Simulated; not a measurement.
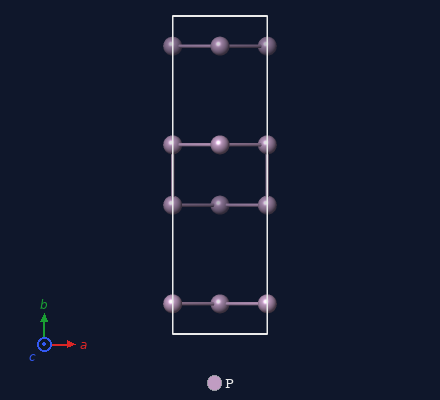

P (Cmce, No. 64): the end point of a relaxation at fixed volume with the program, DFT r2SCAN, scalar-relativistic, plane waves, PAW.

```cif
data_structure
_symmetry_space_group_name_H-M 'P 1'
_symmetry_Int_Tables_number 1
_cell_length_a 3.2985
_cell_length_b 11.0850
_cell_length_c 4.5705
_cell_angle_alpha 90.000
_cell_angle_beta 90.000
_cell_angle_gamma 90.000
_cell_volume 167.11
loop_
_atom_site_label
_atom_site_type_symbol
_atom_site_fract_x
_atom_site_fract_y
_atom_site_fract_z
_atom_site_occupancy
P1 P 0.00000 0.59481 0.58892 1
P2 P 0.50000 0.90519 0.41108 1
P3 P 0.50000 0.59481 0.91108 1
P4 P 0.00000 0.90519 0.08892 1
P5 P 0.50000 0.09481 0.58892 1
P6 P 0.00000 0.40519 0.41108 1
P7 P 0.00000 0.09481 0.91108 1
P8 P 0.50000 0.40519 0.08892 1
```

Question: What will an integrated-DPC-like image along [001] show? Simulated as the projected potential of neutral atoms (B = 0.3 Å²) blurred by a 0.59 Å probe, the thin-sample limit of integrated differential phase contrast. A slight drift was added.

Answer: The columns repeat on a rectangular net of 1.65 × 5.54 Å (plane group p2mm). All columns are alike (P). The shortest distance between visible columns is 1.65 Å in projection. Along the beam the structure repeats every 4.57 Å (by the cell; the image doesn't show it).

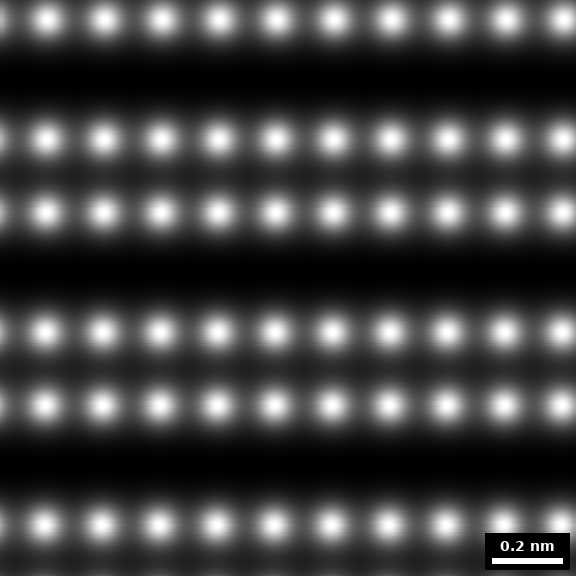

The simulated image.

Time and hardware: a run of the r2SCAN fixed-volume relaxation behind this (4 atoms in its input) took 61 s (wall time) on 4 threads (processor not recorded). The program was a development build.
